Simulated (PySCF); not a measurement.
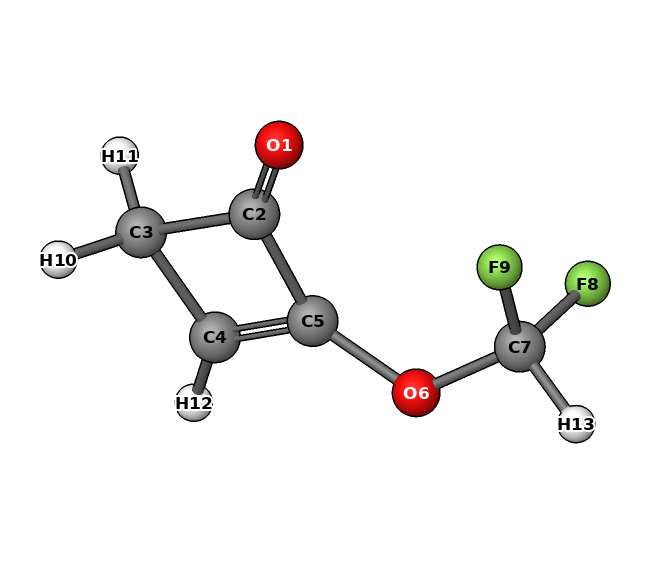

The questions are on isotropic NMR shieldings of the O atoms. Geometry: an image of a reaction path computed with GFN2-xTB, not a minimum. Method: GIAO PBE0/pcSseg-1 NMR shielding, non-relativistic, gas phase (PySCF 2.14.0).

List the isotropic NMR shieldings of the O atoms.

```tsv
atom	σ (ppm)
O1	−283.1
O6	157.5
```

The PBE0/pcSseg-1 NMR shielding run behind this (13 atoms in its input) took 19 s (wall time) on one thread of Arm Neoverse V1, with a peak memory of 0.79 GiB. The host was shared with other jobs.
